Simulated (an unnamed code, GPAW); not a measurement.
# A Ag chain with a Zn atom bridging one bond: relaxation, then transmission at several levels

Wanted: T(E) of a Ag chain with a Zn atom bridging one bond at a relaxed geometry in two programs, beside the unrelaxed structure.

Method: unnamed-code plane waves; relaxation of the junction with the lead ends held, in the first sound run; inputs show where later runs differ, in GPAW 26.7.0 and the unnamed code.

**1. Starting point**

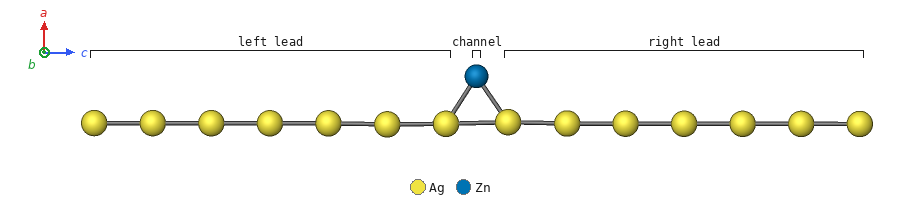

The cell as given, from the side, with the c axis across the page (silver yellow, zinc blue).

The cell holds 15 atoms: 14 Ag and 1 Zn. Cell: a = 9.000 Å, b = 9.000 Å, c = 37.440 Å, α = 90.0°, β = 90.0°, γ = 90.0°. Regions: left lead, 7 atoms (7 Ag); channel, 1 atom (1 Zn); right lead, 7 atoms (7 Ag). Vacuum lies along a and b. The structure is stacked along c, and the current runs across the ab planes.

**2. Relaxing the atoms**

Transmission follows bond lengths closely, so the atoms between the held lead ends are relaxed first, from a slightly shaken start that lets symmetry break.

The input, input.yaml:

```yaml
crystal:
  lattice:
    - [9.0, 0.0, 0.0]
    - [0.0, 9.0, 0.0]
    - [0.0, 0.0, 37.44]
  atoms:
    - { symbol: Ag, position: [0.5, 0.5, 0.0355235043] }
    - { symbol: Ag, position: [0.5, 0.5, 0.1065705128] }
    - { symbol: Ag, position: [0.5, 0.5, 0.1776175214] }
    - { symbol: Ag, position: [0.5, 0.5, 0.2486645299] }
    - { symbol: Ag, position: [0.5, 0.5, 0.3197115385] }
    - { symbol: Ag, position: [0.4952304233, 0.4968781743, 0.3910742027] }
    - { symbol: Ag, position: [0.4982530446, 0.501752054, 0.4624524495] }
    - { symbol: Zn, position: [0.7370963597, 0.5033902126, 0.4995227174] }
    - { symbol: Ag, position: [0.5069802833, 0.5024289631, 0.5377625619] }
    - { symbol: Ag, position: [0.500671626, 0.5007165931, 0.6095054899] }
    - { symbol: Ag, position: [0.5, 0.5, 0.6802884615] }
    - { symbol: Ag, position: [0.5, 0.5, 0.7513354701] }
    - { symbol: Ag, position: [0.5, 0.5, 0.8223824786] }
    - { symbol: Ag, position: [0.5, 0.5, 0.8934294872] }
    - { symbol: Ag, position: [0.5, 0.5, 0.9644764957] }
kpoints:
  mp_grid: { grid: [1, 1, 2] }
hamiltonian:
  xc: pbe
scf:
  occupations: { method: fermi_dirac, width: 0.1 }
relax:
  f_tol: 0.03
  max_steps: 80
  constraints: [{ sites: [0, 1, 2, 3, 4, 10, 11, 12, 13, 14] }]
```

Launch:

```console
dft run input.yaml --threads 4 --pin off --max-ram 8192MiB --backend cpu --events-out ev --progress --plain --runs-dir out
```

Numbers of over 12 decimals in the logs are rounded to 6 here.

Log:

```text
Engine: dft, x86_64-unknown-linux-gnu
Pseudopotentials: kind: paw
Pseudopotential: Ag, paw, valence charge 19, recommended cutoff 420 eV (normal), Ag.paw
Pseudopotential: Zn, paw, valence charge 12, recommended cutoff 420 eV (normal), Zn.paw
Functional definition: PBE
  parameter kappa = 0.804
  parameter beta = 0.066725
  exchange = pbe_x(kappa = kappa, mu = beta*pi^2/3)
  correlation = pbe_c(beta = beta)
Crystal: 15 atoms, lattice volume = 3032.640 Å³
Basis set: ecut = 420 eV, 59161 PW (Γ), exchange–correlation on 128×128×512 points (8 copies of the dense FFT grid, shifted against one another)
Bands: 167, of which v1, the nominal top of the filled ones, is band 139 counted from 1 (138 counted from 0)
Symmetry: 1 space group operations
Space group: P1 (ITA 1), of the structure as read, at distance tolerance 1.4e-4 Å
k-points: 2
Non-local potential: Ag, projectors of the file, l = 0: 3, l = 1: 2, l = 2: 2, l = 3: 1
Non-local potential: Zn, projectors of the file, l = 0: 2, l = 1: 2, l = 2: 3, l = 3: 1
PAW form: soft (Blöchl's): semilocal exchange-correlation on the pseudo side does not see the compensation charge
PAW one-centre angular grid: Ag, 590 points (default); XC on 64 Gauss nodes
PAW one-centre angular grid: Zn, 590 points (default); XC on 64 Gauss nodes
Initial density: superposition of atomic densities (neutral atoms: chi_scale 0, normalization atom), corrected by the library's trained network
Initial wavefunctions: pseudopotential atomic-orbital guess
Functional: x = pbe(κ = 0.804, μ = 0.219515), c = pbe(β = 0.066725)
SCF iter   1: F=—  HF=-109567.248759 eV  |F-HF|=—  |Δ(HF+E_count)|=         —  Δρ=1.72e-3  dr2=1.34e0  ethr=1.77e-3  ⟨swp⟩=9.5  Hψ=1555  notcnv=0  defer=6
preconditioner: auto → LDOS  [insulator: Δε(μ)=0.247 eV  Ē_g=6.392 eV  σ=0.100 eV  W_gap=0.54  n_scr=328 (ndim 8)  ℏωp=8.7 eV  f_vac=0.780  D(μ)=6.10/eV (n_scr^D=6)  ε∞_Penn≈2.8  β→1.0]
SCF iter   2: F=—  HF=-109567.246224 eV  |F-HF|=—  |Δ(HF+E_count)|=   2.54e-3  Δρ=2.11e-3  dr2=3.81e-1  ethr=4.83e-4  ⟨swp⟩=3.0  Hψ=581  notcnv=0  defer=29
SCF iter   3: F=—  HF=-109567.190313 eV  |F-HF|=—  |Δ(HF+E_count)|=   5.59e-2  Δρ=3.20e-4  dr2=5.97e-3  ethr=1.37e-4  ⟨swp⟩=2.0  Hψ=476  notcnv=0  defer=29
SCF iter   4: F=—  HF=-109567.191084 eV  |F-HF|=—  |Δ(HF+E_count)|=   7.71e-4  Δρ=1.81e-4  dr2=1.73e-3  ethr=2.15e-6  ⟨swp⟩=2.0  Hψ=613  notcnv=0  defer=28
SCF iter   5: F=—  HF=-109567.191118 eV  |F-HF|=—  |Δ(HF+E_count)|=   3.49e-5  Δρ=1.01e-4  dr2=7.07e-4  ethr=6.21e-7  ⟨swp⟩=2.0  Hψ=472  notcnv=0  defer=28
SCF iter   6: F=—  HF=-109567.191006 eV  |F-HF|=—  |Δ(HF+E_count)|=   1.13e-4  Δρ=5.05e-5  dr2=1.47e-4  ethr=2.54e-7  ⟨swp⟩=2.0  Hψ=472  notcnv=0  defer=28
SCF iter   7: F=—  HF=-109567.190993 eV  |F-HF|=—  |Δ(HF+E_count)|=   1.25e-5  Δρ=2.44e-5  dr2=5.98e-5  ethr=5.28e-8  ⟨swp⟩=2.0  Hψ=472  notcnv=0  defer=28
SCF iter   8: F=-109567.190979 eV  HF=-109567.190982 eV  |F-HF|=3.23e-6  |Δ(HF+E_count)|=   1.15e-5  Δρ=1.05e-5  dr2=7.63e-6  ethr=8.09e-9  ⟨swp⟩=2.5  Hψ=1077  notcnv=0
SCF 1 converged in 8 iterations: F = -109567.190979 eV  dr2 = 7.63e-6
  greatest PAW one-centre occupation: 1.000 electrons in one spin orbital (limit 2), on the Ag atom at site 8 (counted from 0), in its partial waves of l = 0
relax step   1: F+E_penalty+E_count = -109567.19097862 eV  Δ(F+E_penalty+E_count) = +0.000e0 eV  max|allowed force component| = 3.244e-1 eV/Å  Δτ_max = 0.0000 Å  (8 SCF iters, dr2 threshold 2.25e-5 eV, accepted)
Initial density: handed on by an earlier stage of this run
Initial wavefunctions: those handed on with the density
iter 1 solved again at ethr=4.90e-6 eV; its pass at ethr=3.10e-3 eV (dr2=1.36e-2 eV) is discarded
SCF iter   1: F=—  HF=-109567.217948 eV  |F-HF|=—  |Δ(HF+E_count)|=         —  Δρ=5.66e-4  dr2=3.03e-2  ethr=4.90e-6  ⟨swp⟩=2.5  Hψ=1266  notcnv=0  defer=24
eigensolver tolerance schedule calibrated: the retry pair's looser diagonalisation under-reported the residual by θ = 0.55 (0.20/decade); ethr = c·dr2/N_el runs at the constant in force after the calibration composes with the one it found (an armed cap, an earlier calibration), c = 2.6e-2
preconditioner: auto → LDOS  [insulator: Δε(μ)=0.233 eV  Ē_g=6.309 eV  σ=0.100 eV  W_gap=0.52  n_scr=328 (ndim 8)  ℏωp=8.7 eV  f_vac=0.781  D(μ)=6.55/eV (n_scr^D=6)  ε∞_Penn≈2.9  β→1.0]
SCF iter   2: F=—  HF=-109567.216736 eV  |F-HF|=—  |Δ(HF+E_count)|=   1.21e-3  Δρ=4.75e-4  dr2=1.09e-2  ethr=2.82e-6  ⟨swp⟩=3.0  Hψ=593  notcnv=0  defer=24
SCF iter   3: F=—  HF=-109567.215322 eV  |F-HF|=—  |Δ(HF+E_count)|=   1.41e-3  Δρ=1.97e-4  dr2=1.75e-3  ethr=1.02e-6  ⟨swp⟩=3.0  Hψ=681  notcnv=0  defer=24
SCF iter   4: F=—  HF=-109567.215015 eV  |F-HF|=—  |Δ(HF+E_count)|=   3.07e-4  Δρ=4.39e-5  dr2=1.08e-4  ethr=1.63e-7  ⟨swp⟩=2.0  Hψ=558  notcnv=0  defer=24
SCF iter   5: F=—  HF=-109567.215003 eV  |F-HF|=—  |Δ(HF+E_count)|=   1.18e-5  Δρ=1.51e-5  dr2=1.97e-5  ethr=1.01e-8  ⟨swp⟩=2.0  Hψ=560  notcnv=0  defer=24
SCF iter   6: F=—  HF=-109567.215009 eV  |F-HF|=—  |Δ(HF+E_count)|=   6.31e-6  Δρ=1.04e-5  dr2=1.00e-5  ethr=6.13e-10  ⟨swp⟩=4.0  Hψ=1068  notcnv=0
SCF iter   7: F=-109567.215007 eV  HF=-109567.215008 eV  |F-HF|=1.21e-6  |Δ(HF+E_count)|=   1.06e-6  Δρ=3.90e-6  dr2=1.72e-6  ethr=6.13e-10  ⟨swp⟩=4.0  Hψ=1068  notcnv=0
SCF 2 converged in 7 iterations: F = -109567.215007 eV  dr2 = 1.72e-6
relax step   2: F+E_penalty+E_count = -109567.21500695 eV  Δ(F+E_penalty+E_count) = -2.403e-2 eV  max|allowed force component| = 1.390e-1 eV/Å  Δτ_max = 0.1022 Å  (7 SCF iters, dr2 threshold 6.58e-6 eV, accepted)
SCF iter   1: F=—  HF=-109567.267553 eV  |F-HF|=—  |Δ(HF+E_count)|=         —  Δρ=1.41e-3  dr2=7.42e-2  ethr=7.57e-4  ⟨swp⟩=5.5  Hψ=990  notcnv=0  defer=26
preconditioner: auto → LDOS  [insulator: Δε(μ)=0.229 eV  Ē_g=6.294 eV  σ=0.100 eV  W_gap=0.51  n_scr=328 (ndim 8)  ℏωp=8.7 eV  f_vac=0.780  D(μ)=6.36/eV (n_scr^D=6)  ε∞_Penn≈2.9  β→1.0]
SCF iter   2: F=—  HF=-109567.271428 eV  |F-HF|=—  |Δ(HF+E_count)|=   3.87e-3  Δρ=1.28e-3  dr2=7.92e-2  ethr=2.67e-5  ⟨swp⟩=2.5  Hψ=751  notcnv=0  defer=24
SCF iter   3: F=—  HF=-109567.248186 eV  |F-HF|=—  |Δ(HF+E_count)|=   2.32e-2  Δρ=3.25e-4  dr2=2.78e-3  ethr=2.67e-5  ⟨swp⟩=2.0  Hψ=569  notcnv=0  defer=24
SCF iter   4: F=—  HF=-109567.248033 eV  |F-HF|=—  |Δ(HF+E_count)|=   1.53e-4  Δρ=2.82e-4  dr2=2.16e-3  ethr=9.98e-7  ⟨swp⟩=2.0  Hψ=665  notcnv=0  defer=23
SCF iter   5: F=—  HF=-109567.247289 eV  |F-HF|=—  |Δ(HF+E_count)|=   7.44e-4  Δρ=9.90e-5  dr2=3.95e-4  ethr=7.78e-7  ⟨swp⟩=2.0  Hψ=477  notcnv=0  defer=23
SCF iter   6: F=—  HF=-109567.248400 eV  |F-HF|=—  |Δ(HF+E_count)|=   1.11e-3  Δρ=5.03e-5  dr2=1.12e-4  ethr=1.42e-7  ⟨swp⟩=2.0  Hψ=589  notcnv=0  defer=23
SCF iter   7: F=—  HF=-109567.248368 eV  |F-HF|=—  |Δ(HF+E_count)|=   3.21e-5  Δρ=1.52e-5  dr2=1.90e-5  ethr=4.04e-8  ⟨swp⟩=2.0  Hψ=477  notcnv=0  defer=23
SCF iter   8: F=—  HF=-109567.248364 eV  |F-HF|=—  |Δ(HF+E_count)|=   3.77e-6  Δρ=6.04e-6  dr2=2.07e-6  ethr=6.82e-9  ⟨swp⟩=2.0  Hψ=561  notcnv=0  defer=23
SCF iter   9: F=-109567.248364 eV  HF=-109567.248364 eV  |F-HF|=2.23e-8  |Δ(HF+E_count)|=   5.32e-7  Δρ=2.08e-6  dr2=2.27e-7  ethr=4.34e-10  ⟨swp⟩=4.0  Hψ=1070  notcnv=0
SCF 3 converged in 9 iterations: F = -109567.248364 eV  dr2 = 2.27e-7
relax step   3: F+E_penalty+E_count = -109567.24836375 eV  Δ(F+E_penalty+E_count) = -3.336e-2 eV  max|allowed force component| = 5.250e-2 eV/Å  Δτ_max = 0.1948 Å  (9 SCF iters, dr2 threshold 1.21e-6 eV, accepted)
[...]
relax step   4: F+E_penalty+E_count = -109567.26397347 eV  Δ(F+E_penalty+E_count) = -1.561e-2 eV  max|allowed force component| = 7.075e-2 eV/Å  Δτ_max = 0.1911 Å  (10 SCF iters, accepted)
[...]
relax step   5: F+E_penalty+E_count = -109567.26607386 eV  Δ(F+E_penalty+E_count) = -2.100e-3 eV  max|allowed force component| = 2.083e-2 eV/Å  Δτ_max = 0.0773 Å  (9 SCF iters, accepted)
[...]
relax step   6: F+E_penalty+E_count = -109567.26714917 eV  Δ(F+E_penalty+E_count) = -1.075e-3 eV  max|allowed force component| = 1.000e-2 eV/Å  Δτ_max = 0.0584 Å  (8 SCF iters, accepted)
SCF iter   1: F=—  HF=-109567.269010 eV  |F-HF|=—  |Δ(HF+E_count)|=         —  Δρ=6.28e-4  dr2=1.06e-2  ethr=4.37e-5  ⟨swp⟩=5.0  Hψ=1135  notcnv=0  defer=24
preconditioner: auto → LDOS  [insulator: Δε(μ)=0.247 eV  Ē_g=6.281 eV  σ=0.100 eV  W_gap=0.54  n_scr=328 (ndim 8)  ℏωp=8.7 eV  f_vac=0.780  D(μ)=6.08/eV (n_scr^D=6)  ε∞_Penn≈2.9  β→1.0]
SCF iter   2: F=—  HF=-109567.268991 eV  |F-HF|=—  |Δ(HF+E_count)|=   1.89e-5  Δρ=4.14e-4  dr2=8.08e-3  ethr=3.81e-6  ⟨swp⟩=2.0  Hψ=637  notcnv=0  defer=24
SCF iter   3: F=—  HF=-109567.266823 eV  |F-HF|=—  |Δ(HF+E_count)|=   2.17e-3  Δρ=1.34e-4  dr2=5.50e-4  ethr=2.91e-6  ⟨swp⟩=2.0  Hψ=561  notcnv=0  defer=24
SCF iter   4: F=—  HF=-109567.266748 eV  |F-HF|=—  |Δ(HF+E_count)|=   7.57e-5  Δρ=5.94e-5  dr2=1.04e-4  ethr=1.98e-7  ⟨swp⟩=2.0  Hψ=591  notcnv=0  defer=24
SCF iter   5: F=—  HF=-109567.266853 eV  |F-HF|=—  |Δ(HF+E_count)|=   1.05e-4  Δρ=1.26e-5  dr2=1.37e-5  ethr=3.74e-8  ⟨swp⟩=2.0  Hψ=477  notcnv=0  defer=24
SCF iter   6: F=—  HF=-109567.267881 eV  |F-HF|=—  |Δ(HF+E_count)|=   1.03e-3  Δρ=6.94e-6  dr2=3.81e-6  ethr=4.94e-9  ⟨swp⟩=2.0  Hψ=477  notcnv=0  defer=24
SCF iter   7: F=—  HF=-109567.267881 eV  |F-HF|=—  |Δ(HF+E_count)|=   4.23e-7  Δρ=2.79e-6  dr2=3.67e-7  ethr=1.37e-9  ⟨swp⟩=2.0  Hψ=553  notcnv=0  defer=24
SCF iter   8: F=-109567.267881 eV  HF=-109567.267881 eV  |F-HF|=1.23e-8  |Δ(HF+E_count)|=   9.55e-9  Δρ=7.71e-7  dr2=4.18e-8  ethr=3.60e-11  ⟨swp⟩=4.0  Hψ=1070  notcnv=0
SCF 7 converged in 8 iterations: F = -109567.267881 eV  dr2 = 4.18e-8
  greatest PAW one-centre occupation: 1.000 electrons in one spin orbital (limit 2), on the Ag atom at site 6 (counted from 0), in its partial waves of l = 0
relax step   7: F+E_penalty+E_count = -109567.26788124 eV  Δ(F+E_penalty+E_count) = -7.321e-4 eV  max|allowed force component| = 6.799e-3 eV/Å  Δτ_max = 0.1012 Å  (8 SCF iters, accepted)
SCF converged after 8 iterations
Free energy (F): -109567.267881 eV
Harris-Foulkes:  -109567.267881 eV  (|F-HF|=1.23e-8)
Internal energy: -109567.062249 eV  (E = F + TS)
E sigma→0 (E₀):  -109567.165065 eV
Entropy (-TS):   -0.205633 eV (-13.709 meV/atom)
Fermi energy:    -3.100782 eV
--- Per-component energies (eV) ---
  E_band       = -8428.632171
  E_kinetic    = 7525.704633
  E_local      = -99892.660118  (includes V_loc(G=0)·N_el)
  E_nonlocal   = 1756.947523
  E_hartree    = 45845.850954
  E_xc         = -2694.716686
  E_vxc        = -3295.247694  (∫ρ·V_xc dr)
  E_paw        = -56487.778867  (= ΣΔE_a)
  E_vpaw       = -6215.088591  (= ΣTr[D̂ρ^β])
  E_aug_tail   = 0.004055  (compensation charges beyond the density's cutoff)
  E_ewald      = -5620.413742
  E_smearing   = -0.205633  (= −TS)
  E_closure    = -0.000000  (closes the sum)
  Σ components = -109567.267881   (vs F -109567.267881, Δ=0.00e0)
--- Forces (eV/Å), atoms counted from 1 ---
  atom   1  Ag    -0.00006400    -0.00000376    -0.03413938
  atom   2  Ag     0.00074738     0.00003834     0.04100619
  atom   3  Ag     0.00149370     0.00010632    -0.05538035
  atom   4  Ag    -0.02606468    -0.00138154     0.09557611
  atom   5  Ag     0.02377799     0.00070811     0.19194059
  atom   6  Ag     0.00218717    -0.00011208    -0.00495947
  atom   7  Ag     0.00047909    -0.00081600    -0.00457111
  atom   8  Zn    -0.00438093     0.00164355    -0.00138590
  atom   9  Ag     0.00028792     0.00134943     0.00539342
  atom  10  Ag     0.00210582    -0.00076775     0.00679876
  atom  11  Ag     0.02324323     0.00008235    -0.19310148
  atom  12  Ag    -0.02600699    -0.00095837    -0.09571753
  atom  13  Ag     0.00149813     0.00009288     0.05542732
  atom  14  Ag     0.00074514     0.00002558    -0.04103084
  atom  15  Ag    -0.00006431    -0.00000414     0.03414674
  max |Σ_I F_I| component: 1.53e-5 eV/Å
--- Relaxed structure (7 steps of the walk, 7 accepted, 0 SCFs on fresh bases) ---
  F+E_penalty+E_count = -109567.26788124 eV   max|allowed force component| = 6.799e-3 eV/Å
  atoms:
    - { symbol: Ag, position: [0.5, 0.5, 0.0355235043] }
    - { symbol: Ag, position: [0.5, 0.5, 0.1065705128] }
    - { symbol: Ag, position: [0.5, 0.5, 0.1776175214] }
    - { symbol: Ag, position: [0.5, 0.5, 0.2486645299] }
    - { symbol: Ag, position: [0.5, 0.5, 0.3197115385] }
    - { symbol: Ag, position: [0.439495, 0.496468, 0.391867] }
    - { symbol: Ag, position: [0.516494, 0.498973, 0.461170] }
    - { symbol: Zn, position: [0.756647, 0.505993, 0.500112] }
    - { symbol: Ag, position: [0.515813, 0.498381, 0.538771] }
    - { symbol: Ag, position: [0.439456, 0.497328, 0.608114] }
    - { symbol: Ag, position: [0.5, 0.5, 0.6802884615] }
    - { symbol: Ag, position: [0.5, 0.5, 0.7513354701] }
    - { symbol: Ag, position: [0.5, 0.5, 0.8223824786] }
    - { symbol: Ag, position: [0.5, 0.5, 0.8934294872] }
    - { symbol: Ag, position: [0.5, 0.5, 0.964476] }
```

The job ended after 84 s (4 threads of Intel Xeon Platinum 8488C (Sapphire Rapids), shared host; peak memory 4.5 GiB; 5 min of CPU time).

Relaxation path:

```
step  energy less that of the first step (eV)  largest force component (eV/Å)
   1                                   0.0000                          0.3244
   2                                  -0.0240                          0.1390
   3                                  -0.0574                          0.0525
   4                                  -0.0730                          0.0708
   5                                  -0.0751                          0.0208
   6                                  -0.0762                          0.0100
   7                                  -0.0769                          0.0068
```

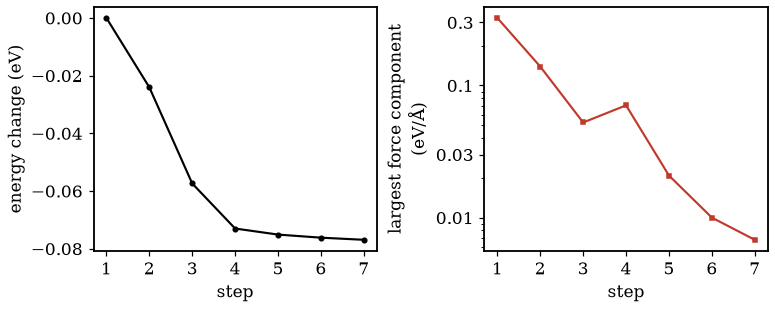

Energy and largest force along the relaxation.

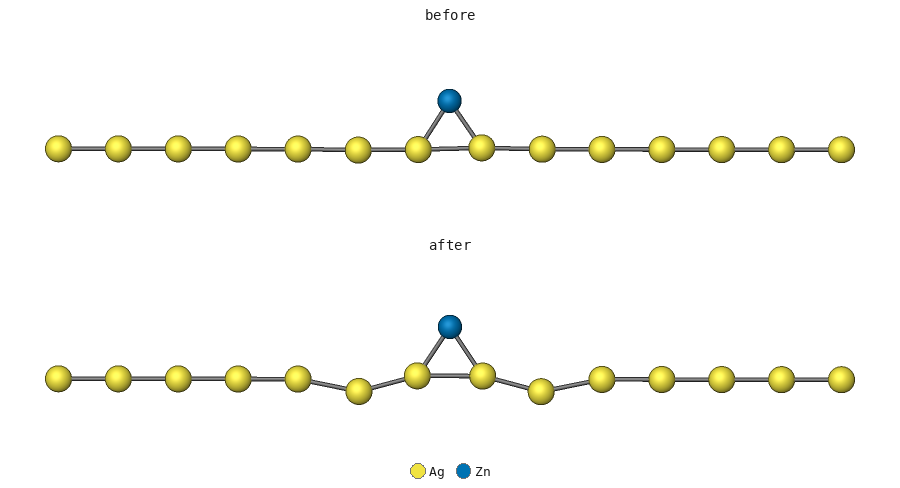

The structure before and after the relaxation, drawn at the same scale.

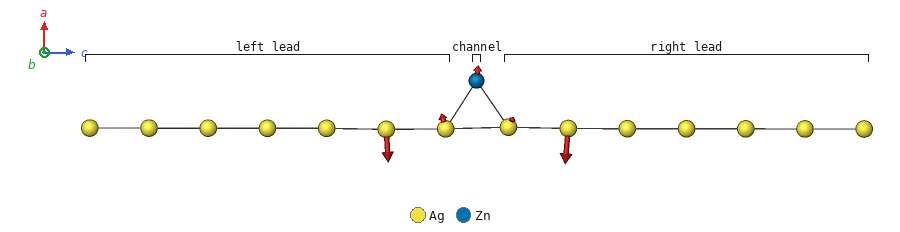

Displacements in the relaxation, exaggerated; the longest in the cell stands for 0.55 Å.

The atoms that moved most (Å):

```
atom      dx      dy      dz  length
Ag10  -0.551  -0.031  -0.052   0.554
 Ag6  -0.502  -0.004   0.030   0.503
 Zn8   0.176   0.023   0.022   0.179
 Ag7   0.164  -0.025  -0.048   0.173
 Ag9   0.079  -0.036   0.038   0.095
```

This step gave:

- free energy: -109567.2679 eV
- smearing term TS: 0.2056 eV
- symmetry operations: 1

The relaxation lowered the energy of the cell by 0.0769 eV.

(Continued in part 2 of 4.)

[Logs are printed without paths, hosts, clocks, repeated set-up lines and the standing remarks that a program may print on its own settings, such as how far it seeks lower states.]

[Hosts, paths, dates, database ids (printed as entryN), source tags and the programs' standing remarks are cut or masked in the printed files.]
